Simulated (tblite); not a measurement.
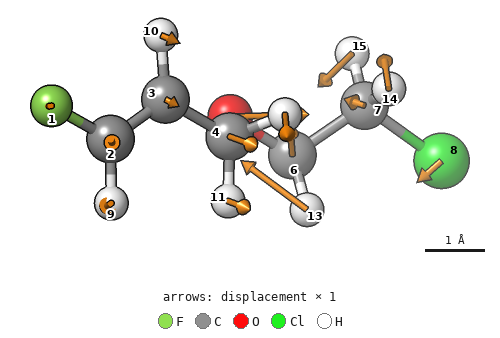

This is a relaxation of C5H7ClFO (multiplicity 2). The starting structure is drawn; orange arrows show the displacements, at their true length. The two geometries are superimposed by the best rigid fit.

Style: ball-and-stick. Shown from a free direction.

The calculation used GFN2-xTB geometry optimisation, gas phase (tblite). 

Question: Describe the change and its energy.

Answer: Over 180 geometry steps the energy falls by 0.915 eV. The atom that moves furthest after the best rigid fit is the O atom (1.83 Å). By element the largest moves are O 1.83 Å, H 1.46 Å, F 1.34 Å, C 0.98 Å, Cl 0.59 Å. Near-neighbour distances that change, for instance: C–Cl 1.802 → 1.964 Å, C–C 1.506 → 1.416 Å, C–H 1.137 → 1.080 Å, C–O 1.386 → 1.352 Å. Among the angles between lasting bonds that change: C–C–H 110.3° → 122.1°, O–C–H 109.0° → 118.0°, C–O–C 108.2° → 116.6°. Among other motions, groups turn about C–O by about 115°. Cost: 1.3 s on 1 thread of Arm Neoverse V1, with other jobs on the host.
